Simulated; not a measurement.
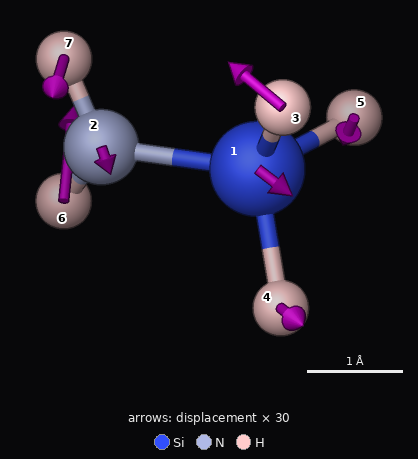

This is a relaxation of SiNH$_{5}$. The starting structure is drawn; purple arrows show the displacements, magnified 30 times. The two geometries are superimposed by the best rigid fit.

A ball-and-stick model, seen at a tilt.

All numbers below come from an electronic-structure code, RKS PBE0-D4/def2-TZVP. (force threshold 0.005 eV/Å; at most 200 steps)

What happened in the run?

After 5 geometry steps the energy has fallen by 0.17 kcal/mol. Largest force component: 0.52 eV/Å at the start, 0.0022 eV/Å at the end. H6 moves most after the best rigid fit: 0.039 Å. By element the largest moves are H 0.039 Å, Si 0.016 Å, N 0.011 Å. Near-neighbour distances that change, for instance: N2–H6 1.018 → 1.007 Å, Si1–N2 1.711 → 1.720 Å.

Time and hardware: the PBE0-D4/def2-TZVP relaxation behind this (7 atoms in its input) took 3.4 s of wall time on 4 threads of Arm Neoverse V2. The host was shared, so the time is rough. The program was a development build.
